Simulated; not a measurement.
# 52SiO₂–24B₂O₃–12Na₂O–12CaO (mol %) glass: how the network is joined

A 52SiO₂–24B₂O₃–12Na₂O–12CaO (mol %) glass at 2.65 g/cm³. The cell comes from a melt at 3000 K, run with Guillot and Sator's pair potential (2007) with the boron terms of Wang and co-workers (2018) and cooled to 300 K at 50 K/ps; the structure is a snapshot at 300 K.

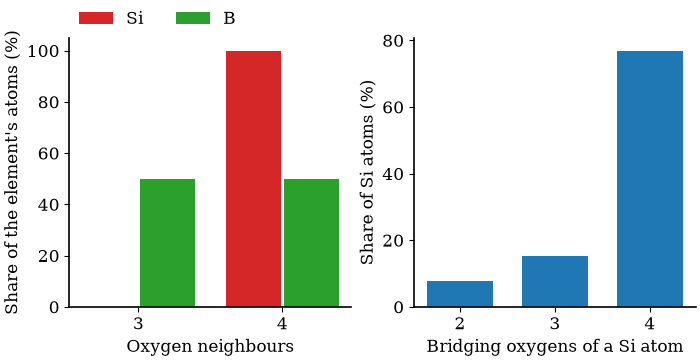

All 13 Si atoms have four oxygen neighbours. Of the 12 B atoms 6 have four oxygen neighbours and 6 have three. Bonds to Na and Ca aren't counted here. An oxygen bridges where it is bound to two or more Si or B atoms: 44 of the 50 oxygens do, 6 hang on one such atom. On average a Si atom has 3.69 bridging oxygens. Neighbouring units (each a Si or B atom with its oxygens) share one corner each, never an edge.

Values given without a source come from calculations.

The run (SCF, PBE, Na6Ca3Si13B12O50, 84 atoms, k-mesh 1×1×1, cutoff 420 eV) took 10 s on 4 threads of Arm Neoverse V2, shared host.
